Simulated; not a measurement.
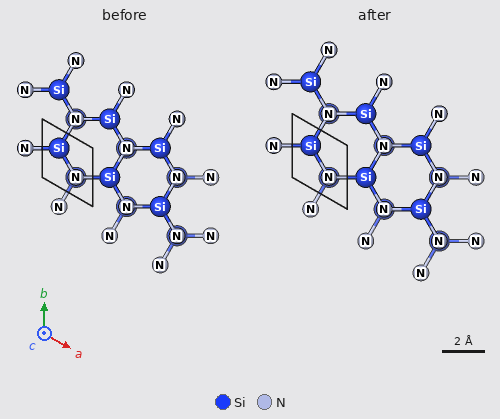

The structure of crystalline SiN (a generated structure, set up in P6_3/mmc) (coarse preliminary run) before (left) and after (right) a relaxation, at one scale.

A ball-and-stick model of the cell of the calculation, repeated 3 × 2 × 1 with one cell outlined, seen along the c axis.

The calculation used an electronic-structure code, DFT PBE, scalar-relativistic, plane waves, PAW.

The input:
```yaml
crystal:
  lattice:
    - [2.80491736, 0.0, 0.0]
    - [-1.40245868, 2.42912969, 0.0]
    - [0.0, 0.0, 7.45028118]
  atoms:
    - { symbol: Si, position: [0.33333333, 0.66666667, 0.75] }
    - { symbol: Si, position: [0.66666667, 0.33333333, 0.25] }
    - { symbol: "N", position: [0.33333333, 0.66666667, 0.25] }
    - { symbol: "N", position: [0.66666667, 0.33333333, 0.75] }
basis:
  ecutwfc: 420
kpoints:
  mp_grid: { grid: [6, 6, 4] }
hamiltonian:
  xc: pbe
scf:
  occupations: { method: gaussian, width: 0.1 }
  lower_state_search: "off"
output:
  forces: true
  stress: true
  eigenvalues: true
relax:
  adjacent_minimum: "off"
  f_tol: 0.04
  max_steps: 70
  cell: { stress_tol: 0.4 }
```

Launched with:
```bash
dft run input.yaml --threads 1 --pin off --max-ram 2048MiB --backend cpu --events-out ev --progress --plain --runs-dir out
```

### Describe what moved and what it gained.

The atoms keep their places relative to the cell (all moves are under 0.005 Å). The drawn cell changes as follows: a = b 2.805 → 3.059 Å (+9.1 %), c 7.450 → 6.869 Å (−7.8 %); the volume changes by +9.7 %. Some distances before and after: Si1–N4 1.619 → 1.766 Å. The space group stays P6_3/mmc (No. 194). After 5 accepted moves (7 points after the start) the energy has fallen by 1.574 eV per cell of the calculation. All forces vanish by symmetry, so only the cell relaxes. Pressure: 41.63 GPa at the start and 0.04 GPa at the end. At 2 points the geometry stayed and the basis and grid were re-selected for the new cell (energy shift of 30.3 meV per cell of the calculation at most each time).

Limits of the set-up: the k-point mesh may be coarse for a cell with partly filled bands.

Time and hardware: the PBE cell relaxation behind this (4 atoms in its input) needed 8.3 s of wall time on one thread of Arm Neoverse V2, with a peak memory of 0.3 GiB. The host was shared, and the program was a development build.
